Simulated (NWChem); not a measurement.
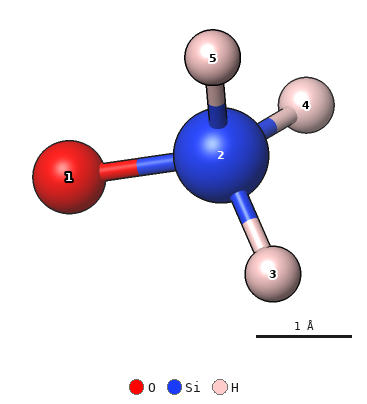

Fig. 1: The input geometry (ball-and-stick view, seen at a tilt; atoms are numbered from 1 in the order of the input). Bond lengths as drawn: H–Si 1.46 to 1.48 Å and O–Si 1.72 Å.

# Run report: SiH$_{3}$O, optimise calculation

- system: SiH$_{3}$O, multiplicity 2
- method: LC-BLYP/STO-3G, ROKS (NWChem 7.3.0)

Input
```python
from rdkit import Chem
from rdkit.Chem import AllChem
from ase import Atoms
from ase.calculators.nwchem import NWChem
from ase.optimize import LBFGS

m = Chem.AddHs(Chem.MolFromSmiles('[O][SiH3]'))
AllChem.EmbedMolecule(m, randomSeed=867)
molecule = Atoms([x.GetSymbol() for x in m.GetAtoms()], positions=m.GetConformer().GetPositions())

calc = NWChem(
    label='h3osi',
    theory='dft',
    memory='2200 mb',
    basis='STO-3G',
    dft={'xc': 'xcamb88 1.00 lyp 1.0 hfexch 1.00', 'cam': '0.33 cam_alpha 0.0 cam_beta 1.0', 'mult': '2', 'rodft': None, 'cgmin': None, 'grid': 'xfine', 'direct': None, 'iterations': '200', 'smear': '0.001', 'mulliken': None, 'print': 'low'},
)
molecule.calc = calc

opt = LBFGS(molecule, trajectory="opt.traj")
done = opt.run(fmax=0.05, steps=30)
print("converged:", done)
e = molecule.get_potential_energy()
print(f"E = {e:.6f} eV")
for s, p in zip(molecule.symbols, molecule.positions):
    print(f"{s:2s} {p[0]:11.6f} {p[1]:11.6f} {p[2]:11.6f}")
```

File h3osi.nwi
```
title "h3osi"

permanent_dir h3osi

scratch_dir h3osi

start h3osi

geometry units angstrom nocenter noautosym noautoz
  O  1.6650377106258563e+00 5.2746772423088902e-02 -1.7348605239815196e-01
  Si -4.5760076091581628e-02 1.2182290631279132e-02 -2.0119002587057202e-02
  H  -6.2617552994819325e-01 1.3639352297514222e+00 -1.5039018664451551e-01
  H  -6.6253742916398162e-01 -9.0531619349481274e-01 -9.8077189501308781e-01
  H  -3.3056467542210050e-01 -5.2354809931097690e-01 1.3247671366428122e+00
end

memory 2200 mb

basis noprint
   * library STO-3G
end

dft
  xc xcamb88 1.00 lyp 1.0 hfexch 1.00
  cam 0.33 cam_alpha 0.0 cam_beta 1.0
  mult 2
  rodft
  cgmin
  grid xfine
  direct
  iterations 200
  smear 0.001
  mulliken
  print low
end

task dft gradient
```

Machine: 1 thread of Intel Xeon @ 3.00GHz (Skylake/Cascade Lake), 64 GiB of memory available, shared host.

Launched with:
```bash
export ASE_NWCHEM_COMMAND="nwchem PREFIX.nwi > PREFIX.nwo"
python run.py
```

Output
```
0:dft_cg_solve:                    cg not ready for SMEAR:Received an Error in Communication
--------------------------------------------------------------------------
MPI_ABORT was invoked on rank 0 in communicator MPI COMM 3 DUP FROM 0
  Proc: [[57868,0],0]
  Errorcode: -1

NOTE: invoking MPI_ABORT causes Open MPI to kill all MPI processes.
You may or may not see output from other processes, depending on
exactly when Open MPI kills them.
--------------------------------------------------------------------------
ase.calculators.calculator.CalculationFailed: Calculator "nwchem" failed with command "nwchem h3osi.nwi > h3osi.nwo" failed in . with error code 255
```

File h3osi.nwo
```
Northwest Computational Chemistry Package (NWChem) 7.3.0
             --------------------------------------------------------

           Job information
           ---------------

    nwchem branch   = 7.3.0
    use scalapack   = T
    input           = h3osi.nwi
    prefix          = h3osi.
    data base       = h3osi/h3osi.db
    status          = startup
    nproc           =        1

           Memory information
           ------------------

    heap     =     72089594 doubles =      550.0 Mbytes
    stack    =     72089599 doubles =      550.0 Mbytes
    global   =    144179200 doubles =     1100.0 Mbytes (distinct from heap & stack)
    total    =    288358393 doubles =     2200.0 Mbytes
    verify   = yes
    hardfail = no

           Directory information
           ---------------------

  0 permanent = h3osi
  0 scratch   = h3osi

                                NWChem Input Module
                                -------------------

                                       h3osi
                                       -----

 Scaling coordinates for geometry "geometry" by  1.889725989
 (inverse scale =  0.529177249)

                             Geometry "geometry" -> ""
                             -------------------------

 Output coordinates in angstroms (scale by  1.889725989 to convert to a.u.)

  No.       Tag          Charge          X              Y              Z
 ---- ---------------- ---------- -------------- -------------- --------------
    1 O                    8.0000     1.66503771     0.05274677    -0.17348605
    2 Si                  14.0000    -0.04576008     0.01218229    -0.02011900
    3 H                    1.0000    -0.62617553     1.36393523    -0.15039019
    4 H                    1.0000    -0.66253743    -0.90531619    -0.98077190
    5 H                    1.0000    -0.33056468    -0.52354810     1.32476714

      Atomic Mass
      -----------

      O                 15.994910
      Si                27.976930
      H                  1.007825

 Effective nuclear repulsion energy (a.u.)      55.1119457677

            Nuclear Dipole moment (a.u.)
            ----------------------------
        X                 Y               Z
 ---------------- ---------------- ----------------
    20.9010931708     0.9970141123    -2.7891399398

            XYZ format geometry
            -------------------
     5
 geometry
 O                     1.66503771     0.05274677    -0.17348605
 Si                   -0.04576008     0.01218229    -0.02011900
 H                    -0.62617553     1.36393523    -0.15039019
 H                    -0.66253743    -0.90531619    -0.98077190
 H                    -0.33056468    -0.52354810     1.32476714

 ==============================================================================
                                internuclear distances
 ------------------------------------------------------------------------------
       center one      |      center two      | atomic units |  angstroms
 ------------------------------------------------------------------------------
    2 Si               |   1 O                |     3.24681  |     1.71814
    3 H                |   2 Si               |     2.79084  |     1.47685
    4 H                |   2 Si               |     2.76770  |     1.46461
    5 H                |   2 Si               |     2.78812  |     1.47541
 ------------------------------------------------------------------------------
                         number of included internuclear distances:          4
 ==============================================================================

 ==============================================================================
                                 internuclear angles
 ------------------------------------------------------------------------------
        center 1       |       center 2       |       center 3       |  degrees
 ------------------------------------------------------------------------------
    1 O                |   2 Si               |   3 H                |   111.21
    1 O                |   2 Si               |   4 H                |   112.06
    1 O                |   2 Si               |   5 H                |   106.39
    3 H                |   2 Si               |   4 H                |   110.49
    3 H                |   2 Si               |   5 H                |   109.69
    4 H                |   2 Si               |   5 H                |   106.81
 ------------------------------------------------------------------------------
                            number of included internuclear angles:          6
 ==============================================================================

                                 NWChem DFT Module
                                 -----------------

                                       h3osi

  int_init: cando_txs set to always be  F
  Caching 1-el integrals
 ------------------------------------------------------------------------
 dft_cg_solve:                    cg not ready for SMEAR                    0
 ------------------------------------------------------------------------
 ------------------------------------------------------------------------
  current input line :
    39: task dft gradient
 ------------------------------------------------------------------------
 ------------------------------------------------------------------------
 A feature requested has not yet been implemented

 ------------------------------------------------------------------------
```

Outcome

| quantity | value |
| --- | --- |
| outcome | refused by the program |

What went wrong

Settings chosen away from the usual ones: integrals set to direct; smear set to 0.001. The program refused the input: “dft_cg_solve:                    cg not ready for SMEAR”

Timing: the NWChem run behind this (5 atoms in its input) lasted 1.3 s of wall time on one thread of Intel Xeon Platinum 8275CL (Skylake/Cascade Lake). The machine was shared with other jobs, which can slow a run.
